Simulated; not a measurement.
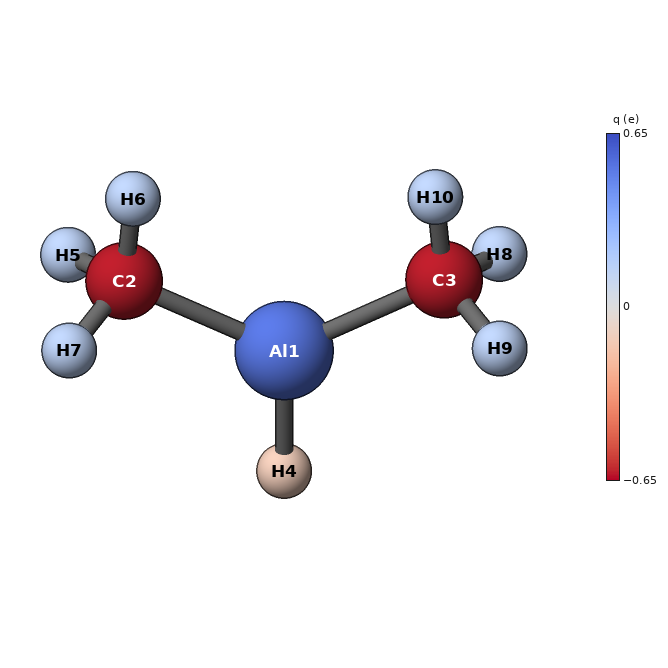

Atoms are coloured by their Mulliken charges. Computed geometry: PBE0-D4/def2-TZVP optimisation. Method: RKS PBE0-D4/def2-TZVP.

**Which atom carries the highest charge (most positive or least negative)?**

Al1 (0.52 e).

**And the lowest?**

C2, C3 (−0.62 e).

List the Mulliken charges.

```csv
atom,value (e)
Al1,0.52
C2,−0.62
C3,−0.62
H4,−0.12
H5,0.14
H6,0.14
H7,0.14
H8,0.14
H9,0.14
H10,0.14
```

Mulliken values depend strongly on the basis set and can even reverse the polarity of a bond.

The PBE0-D4/def2-TZVP relaxation behind this (10 atoms in its input) took 15 s of wall time on 8 threads of Arm Neoverse V2. The host was shared, and the program was a development build.
